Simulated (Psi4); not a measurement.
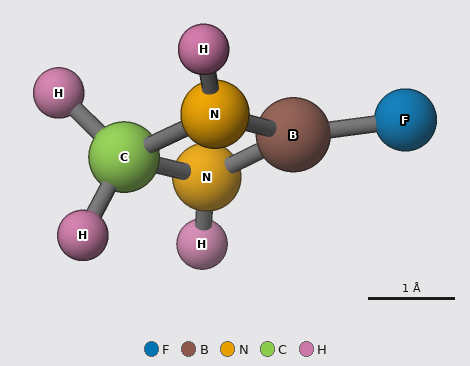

Fig. 1: The structure (ball-and-stick view, seen at a tilt).

## Run report: CH4BFN2, energy and gradient calculation

The run: energy and gradient calculation of CH4BFN2, SMILES FB1NCN1. Method and program: TPSSh/def2-SVP, RKS (Psi4 1.11).

The geometry comes from this level: PBE0-D4/def2-TZVP.

## Input (job.py)
```python
import psi4

psi4.set_memory(1600000000)
psi4.set_num_threads(1)
psi4.core.set_output_file('ch4bfn2.out', False)

mol = psi4.geometry("""
0 1
F      1.881300    -0.113600     1.551000
B      0.864300    -0.054700     0.707100
N      0.760400     0.328200    -0.664900
C     -0.670600     0.034300    -0.566500
N     -0.526700    -0.350900     0.838800
H      1.306500     0.137700    -1.485600
H     -1.002900    -0.788500    -1.208900
H     -1.304900     0.913000    -0.726200
H     -1.219100    -0.152000     1.538000
units angstrom
symmetry c1
""")

options = {'basis': 'def2-SVP', 'reference': 'rks', 'scf_type': 'df', 'damping_percentage': 30}
psi4.set_options(options)

e = psi4.gradient('TPSSH', molecule=mol)
print('gradient / Eh bohr^-1')
print(e.np.round(6))
```

Hardware: 1 thread of Intel Xeon (Sapphire Rapids), 16 GiB of memory available, shared host.

Launch command:
```bash
python job.py
```

## The program's output
```
gradient() will perform analytic gradient computation.

   => Loading Basis Set <=

    Name: DEF2-SVP
    Role: ORBITAL
    Keyword: BASIS

         ---------------------------------------------------------
                                   SCF
                              RKS Reference
                        1 Threads,   1525 MiB Core
         ---------------------------------------------------------

  ==> Geometry <==

    Molecular point group: c1
    Full point group: C1

    Geometry (in Angstrom), charge = 0, multiplicity = 1:

       Center              X                  Y                   Z               Mass
    ------------   -----------------  -----------------  -----------------  -----------------
         F            1.364796505230    -0.079085452674     1.132459383647    18.998403162730
         B            0.347796505230    -0.020185452674     0.288559383647    11.009305360000
         N            0.243896505230     0.362714547326    -1.083440616353    14.003074004430
         C           -1.187103494770     0.068814547326    -0.985040616353    12.000000000000
         N           -1.043203494770    -0.316385452674     0.420259383647    14.003074004430
         H            0.789996505230     0.172214547326    -1.904140616353     1.007825032230
         H           -1.519403494770    -0.753985452674    -1.627440616353     1.007825032230
         H           -1.821403494770     0.947514547326    -1.144740616353     1.007825032230
         H           -1.735603494770    -0.117485452674     1.119459383647     1.007825032230

  Running in c1 symmetry.

  Rotational constants: A =      0.41992  B =      0.15241  C =      0.11492 [cm^-1]
  Rotational constants: A =  12588.89707  B =   4569.00941  C =   3445.06840 [MHz]
  Nuclear repulsion =  166.036321794601918

  Charge       = 0
  Multiplicity = 1
  Electrons    = 38
  Nalpha       = 19
  Nbeta        = 19

  ==> Algorithm <==

  SCF Algorithm Type is DF.
  DIIS enabled.
  MOM disabled.
  Fractional occupation disabled.
  Guess Type is SAD.
  Energy threshold   = 1.00e-08
  Density threshold  = 1.00e-08
  Integral threshold = 1.00e-12

  ==> Primary Basis <==

  Basis Set: DEF2-SVP
    Blend: DEF2-SVP
    Number of shells: 42
    Number of basis functions: 90
    Number of Cartesian functions: 95
    Spherical Harmonics?: true
    Max angular momentum: 2

  ==> DFT Potential <==

   => LibXC <=

    Version 7.1.2

   => Composite Functional: TPSSH <=

    TPSSh Hyb-GGA Exchange-Correlation Functional

    Deriv               =              1
    GGA                 =           TRUE
    Meta                =           TRUE

    Exchange Hybrid     =           TRUE
    MP2 Hybrid          =          FALSE

   => Exchange Functionals <=

    0.9000   Tao, Perdew, Staroverov & Scuseria

   => Exact (HF) Exchange <=

    0.1000               HF

   => Correlation Functionals <=

    1.0000   Tao, Perdew, Staroverov & Scuseria

   => LibXC Density Thresholds  <==

    XC_HYB_MGGA_XC_TPSSH:  1.00E-15

   => Molecular Quadrature <=

    Radial Scheme          =       TREUTLER
    Pruning Scheme         =           NONE
    Nuclear Scheme         =       TREUTLER

    Blocking Scheme        =         OCTREE
    BS radius alpha        =              1
    Pruning alpha          =              1
    Radial Points          =             75
    Spherical Points       =            302
    Total Points           =         193256
    Total Blocks           =           1490
    Max Points             =            256
    Max Functions          =             89
    Weights Tolerance      =       1.00E-15

   => Loading Basis Set <=

    Name: (DEF2-SVP AUX)
    Role: JKFIT
    Keyword: DF_BASIS_SCF

  ==> Integral Setup <==

  DFHelper Memory: AOs need 0.030 GiB; user supplied 0.059 GiB.
  SCF_SUBTYPE=INCORE selected. In-core MEM_DF algorithm will be used.
  Using in-core AOs.

  ==> MemDFJK: Density-Fitted J/K Matrices <==

    J tasked:                   Yes
    K tasked:                   Yes
    wK tasked:                   No
    Memory [MiB]:                60
    Algorithm:                 Core
    Schwarz Cutoff:           1E-12
    Mask sparsity (%):       0.5679
    Fitting Condition:        1E-10

   => Auxiliary Basis Set <=

  Basis Set: (DEF2-SVP AUX)
    Blend: DEF2-UNIVERSAL-JKFIT
    Number of shells: 149
    Number of basis functions: 453
    Number of Cartesian functions: 537
    Spherical Harmonics?: true
    Max angular momentum: 4

  Cached 100.0% of DFT collocation blocks in 1.059 [GiB].

  Minimum eigenvalue in the overlap matrix is 3.3735246428E-03.
  Reciprocal condition number of the overlap matrix is 5.5059595607E-04.
    Using symmetric orthogonalization.

  ==> Pre-Iterations <==

  SCF Guess: Superposition of Atomic Densities via on-the-fly atomic UHF (no occupation information).

   -------------------------
    Irrep   Nso     Nmo
   -------------------------
     A         90      90
   -------------------------
    Total      90      90
   -------------------------

  ==> Iterations <==

                           Total Energy        Delta E     RMS |[F,P]|

   @DF-RKS iter SAD:  -274.28267099210365   -2.74283e+02   0.00000e+00
   @DF-RKS iter   1:  -274.23545072982768    4.72203e-02   1.00333e-02 ADIIS/DIIS
   @DF-RKS iter   2:  -273.86140840224033    3.74042e-01   1.38781e-02 ADIIS/DIIS/DAMP=30%
   @DF-RKS iter   3:  -272.75303927696967    1.10837e+00   1.69246e-03 ADIIS/DIIS/DAMP=30%
   @DF-RKS iter   4:  -274.13920558048170   -1.38617e+00   2.31646e-03 ADIIS/DIIS/DAMP=30%
   @DF-RKS iter   5:  -274.47813901021669   -3.38933e-01   1.57205e-03 ADIIS/DIIS/DAMP=30%
   @DF-RKS iter   6:  -274.48738152842748   -9.24252e-03   9.88735e-04 ADIIS/DIIS/DAMP=30%
   @DF-RKS iter   7:  -274.52544494415270   -3.80634e-02   6.33396e-04 ADIIS/DIIS/DAMP=30%
   @DF-RKS iter   8:  -274.54391108631495   -1.84661e-02   2.85137e-04 ADIIS/DIIS/DAMP=30%
   @DF-RKS iter   9:  -274.57878058380948   -3.48695e-02   1.94151e-04 ADIIS/DIIS/DAMP=30%
   @DF-RKS iter  10:  -274.58857119111997   -9.79061e-03   1.13758e-04 ADIIS/DIIS/DAMP=30%
   @DF-RKS iter  11:  -274.59228484718125   -3.71366e-03   4.68195e-05 DIIS/DAMP=30%
   @DF-RKS iter  12:  -274.59856397217754   -6.27912e-03   2.14154e-05 DIIS/DAMP=30%
   @DF-RKS iter  13:  -274.60260089535655   -4.03692e-03   1.45198e-05 DIIS/DAMP=30%
   @DF-RKS iter  14:  -274.60424860555969   -1.64771e-03   1.24442e-05 DIIS/DAMP=30%
   @DF-RKS iter  15:  -274.60280435473027    1.44425e-03   3.02952e-06 DIIS/DAMP=30%
   @DF-RKS iter  16:  -274.60493836821809   -2.13401e-03   5.78742e-07 DIIS/DAMP=30%
   @DF-RKS iter  17:  -274.60505724980322   -1.18882e-04   3.43028e-07 DIIS/DAMP=30%
   @DF-RKS iter  18:  -274.60514249539722   -8.52456e-05   1.72973e-07 DIIS/DAMP=30%
   @DF-RKS iter  19:  -274.60513298086340    9.51453e-06   2.17947e-07 DIIS/DAMP=30%
   @DF-RKS iter  20:  -274.60514528269141   -1.23018e-05   1.47807e-07 DIIS/DAMP=30%
   @DF-RKS iter  21:  -274.60515453727419   -9.25458e-06   9.74000e-08 DIIS/DAMP=30%
   @DF-RKS iter  22:  -274.60514758494202    6.95233e-06   1.00983e-07 DIIS/DAMP=30%
   @DF-RKS iter  23:  -274.60514974912621   -2.16418e-06   8.22572e-08 DIIS/DAMP=30%
   @DF-RKS iter  24:  -274.60514922476881    5.24357e-07   7.09741e-08 DIIS/DAMP=30%
   @DF-RKS iter  25:  -274.60514309373389    6.13103e-06   1.03626e-07 DIIS/DAMP=30%
   @DF-RKS iter  26:  -274.60516318352825   -2.00898e-05   4.21561e-08 DIIS/DAMP=30%
   @DF-RKS iter  27:  -274.60515143800217    1.17455e-05   3.30406e-08 DIIS/DAMP=30%
   @DF-RKS iter  28:  -274.60514664855833    4.78944e-06   2.02119e-08 DIIS/DAMP=30%
   @DF-RKS iter  29:  -274.60514521566296    1.43290e-06   3.94517e-09 DIIS/DAMP=30%
   @DF-RKS iter  30:  -274.60514650076033   -1.28510e-06   3.87999e-09 DIIS/DAMP=30%
   @DF-RKS iter  31:  -274.60514662515351   -1.24393e-07   2.43421e-09 DIIS/DAMP=30%
   @DF-RKS iter  32:  -274.60514671469639   -8.95429e-08   3.88306e-09 DIIS/DAMP=30%
   @DF-RKS iter  33:  -274.60514713994462   -4.25248e-07   2.79585e-09 DIIS/DAMP=30%
   @DF-RKS iter  34:  -274.60514730005661   -1.60112e-07   9.23216e-10 DIIS/DAMP=30%
   @DF-RKS iter  35:  -274.60514716103194    1.39025e-07   5.66884e-10 DIIS/DAMP=30%
   @DF-RKS iter  36:  -274.60514709219484    6.88371e-08   4.77177e-10 DIIS/DAMP=30%
   @DF-RKS iter  37:  -274.60514706931815    2.28767e-08   4.21183e-10 DIIS/DAMP=30%
   @DF-RKS iter  38:  -274.60514706951750   -1.99350e-10   3.06815e-10 DIIS/DAMP=30%
  Energy and wave function converged.

  ==> Post-Iterations <==

   Electrons on quadrature grid:
      Ntotal   =   38.0000057399 ; deviation = 5.740e-06

    Orbital Energies [Eh]
    ---------------------

    Doubly Occupied:

       1A    -24.590952     2A    -14.239831     3A    -14.239786
       4A    -10.187758     5A     -6.743117     6A     -1.144766
       7A     -0.926320     8A     -0.778289     9A     -0.616234
      10A     -0.554320    11A     -0.493698    12A     -0.465885
      13A     -0.438896    14A     -0.406485    15A     -0.397543
      16A     -0.357992    17A     -0.348762    18A     -0.249194
      19A     -0.230870

    Virtual:

      20A      0.062027    21A      0.070724    22A      0.079676
      23A      0.101027    24A      0.127010    25A      0.127138
      26A      0.172637    27A      0.216208    28A      0.245293
      29A      0.247653    30A      0.312653    31A      0.415518
      32A      0.427588    33A      0.455021    34A      0.487853
      35A      0.505265    36A      0.547196    37A      0.644981
      38A      0.654881    39A      0.657676    40A      0.700552
      41A      0.748670    42A      0.776546    43A      0.824272
      44A      0.904298    45A      0.904353    46A      0.941450
      47A      0.952882    48A      1.045652    49A      1.064963
      50A      1.124815    51A      1.193398    52A      1.280811
      53A      1.307460    54A      1.330622    55A      1.377976
      56A      1.386367    57A      1.465821    58A      1.605040
      59A      1.626899    60A      1.663668    61A      1.671848
      62A      1.727183    63A      1.798177    64A      1.805793
      65A      1.830450    66A      1.844846    67A      1.845882
      68A      1.960753    69A      2.077654    70A      2.150269
      71A      2.176078    72A      2.265427    73A      2.439650
      74A      2.455380    75A      2.528878    76A      2.625084
      77A      2.719174    78A      2.764224    79A      2.839710
      80A      2.862113    81A      2.924403    82A      2.983585
      83A      3.098580    84A      3.099318    85A      3.111075
      86A      3.250012    87A      3.435936    88A      3.474755
      89A      3.612775    90A      3.937463

    Final Occupation by Irrep:
              A
    DOCC [    19 ]
    NA   [    19 ]
    NB   [    19 ]

  @DF-RKS Final Energy:  -274.60514706951750

   => Energetics <=

    Nuclear Repulsion Energy =            166.0363217946019176
    One-Electron Energy =                -704.5299460007024663
    Two-Electron Energy =                 295.9021713551306902
    DFT Exchange-Correlation Energy =     -32.0136942185476698
    Empirical Dispersion Energy =           0.0000000000000000
    VV10 Nonlocal Energy =                  0.0000000000000000
    Total Energy =                       -274.6051470695175567

Computation Completed

Properties will be evaluated at   0.000000,   0.000000,   0.000000 [a0]

Properties computed using the SCF density matrix

 Multipole Moments:

 ------------------------------------------------------------------------------------
     Multipole            Electronic (a.u.)      Nuclear  (a.u.)        Total (a.u.)
 ------------------------------------------------------------------------------------

 L = 1.  Multiply by 2.5417464519 to convert [e a0] to [Debye]
 Dipole X            :          4.9785334           -5.6352253           -0.6566919
 Dipole Y            :         -0.2884287            0.3264555            0.0380267
 Dipole Z            :          4.1309986           -4.6760204           -0.5450218
 Magnitude           :                                                    0.8542477

 ------------------------------------------------------------------------------------

	total time  =         42 seconds =       0.70 minutes

         ------------------------------------------------------------
                                   SCF GRAD
         ------------------------------------------------------------

  ==> Geometry <==

    Molecular point group: c1
    Full point group: C1

    Geometry (in Angstrom), charge = 0, multiplicity = 1:

       Center              X                  Y                   Z               Mass
    ------------   -----------------  -----------------  -----------------  -----------------
         F            1.364796505230    -0.079085452674     1.132459383647    18.998403162730
         B            0.347796505230    -0.020185452674     0.288559383647    11.009305360000
         N            0.243896505230     0.362714547326    -1.083440616353    14.003074004430
         C           -1.187103494770     0.068814547326    -0.985040616353    12.000000000000
         N           -1.043203494770    -0.316385452674     0.420259383647    14.003074004430
         H            0.789996505230     0.172214547326    -1.904140616353     1.007825032230
         H           -1.519403494770    -0.753985452674    -1.627440616353     1.007825032230
         H           -1.821403494770     0.947514547326    -1.144740616353     1.007825032230
         H           -1.735603494770    -0.117485452674     1.119459383647     1.007825032230

  Nuclear repulsion =  166.036321794601918

  ==> Basis Set <==

  Basis Set: DEF2-SVP
    Blend: DEF2-SVP
    Number of shells: 42
    Number of basis functions: 90
    Number of Cartesian functions: 95
    Spherical Harmonics?: true
    Max angular momentum: 2

  ==> DFJKGrad: Density-Fitted SCF Gradients <==

    Gradient:                    1
    J tasked:                  Yes
    K tasked:                  Yes
    wK tasked:                  No
    Integrals threads:           1
    Memory [MiB]:             1144
    Schwarz Cutoff:          1E-12
    Fitting Condition:       1E-10

   => Auxiliary Basis Set <=

  Basis Set: (DEF2-SVP AUX)
    Blend: DEF2-UNIVERSAL-JKFIT
    Number of shells: 149
    Number of basis functions: 453
    Number of Cartesian functions: 537
    Spherical Harmonics?: true
    Max angular momentum: 4

  ==> DFT Potential <==

   => LibXC <=

    Version 7.1.2

   => Composite Functional: TPSSH <=

    TPSSh Hyb-GGA Exchange-Correlation Functional

    Deriv               =              1
    GGA                 =           TRUE
    Meta                =           TRUE

    Exchange Hybrid     =           TRUE
    MP2 Hybrid          =          FALSE

   => Exchange Functionals <=

    0.9000   Tao, Perdew, Staroverov & Scuseria

   => Exact (HF) Exchange <=

    0.1000               HF

   => Correlation Functionals <=

    1.0000   Tao, Perdew, Staroverov & Scuseria

   => LibXC Density Thresholds  <==

    XC_HYB_MGGA_XC_TPSSH:  1.00E-15

   => Molecular Quadrature <=

    Radial Scheme          =       TREUTLER
    Pruning Scheme         =           NONE
    Nuclear Scheme         =       TREUTLER

    Blocking Scheme        =         OCTREE
    BS radius alpha        =              1
    Pruning alpha          =              1
    Radial Points          =             75
    Spherical Points       =            302
    Total Points           =         193256
    Total Blocks           =           1490
    Max Points             =            256
    Max Functions          =             89
    Weights Tolerance      =       1.00E-15

  -Total Gradient:
     Atom            X                  Y                   Z
    ------   -----------------  -----------------  -----------------
       1       -0.006322733092     0.000369773744    -0.005242985408
       2        0.000996190861    -0.000055751202     0.000780154613
       3       -0.000303414428    -0.002990010586    -0.000871200522
       4       -0.001948963957     0.000159944188    -0.001629749948
       5       -0.000817812698     0.003056775543     0.000127201676
       6       -0.004861364849     0.001025528482     0.007213509782
       7        0.002553527312     0.004359301567     0.004421116050
       8        0.004523247970    -0.004805634703     0.001437589740
       9        0.006188304876    -0.001120284650    -0.006229926931

	total time  =          3 seconds =       0.05 minutes
```

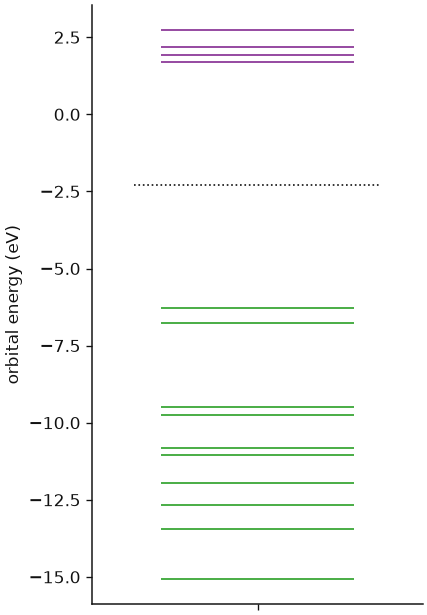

Fig. 2: Orbital energies near the frontier; the dotted line parts filled from empty levels, and levels within 0.02 eV of each other stand side by side. Highest filled −6.28 eV, lowest empty 1.69 eV, 7.97 eV apart.

## Key numbers

- outcome: converged
- total energy: −274.605147 hartree
- basis functions: 90
- largest force: 0.455 eV/Å
- HOMO: −6.28 eV
- LUMO: 1.69 eV
- dipole moment: 2.17 D
- wall time: 46 s
- peak memory: 1.3 GiB
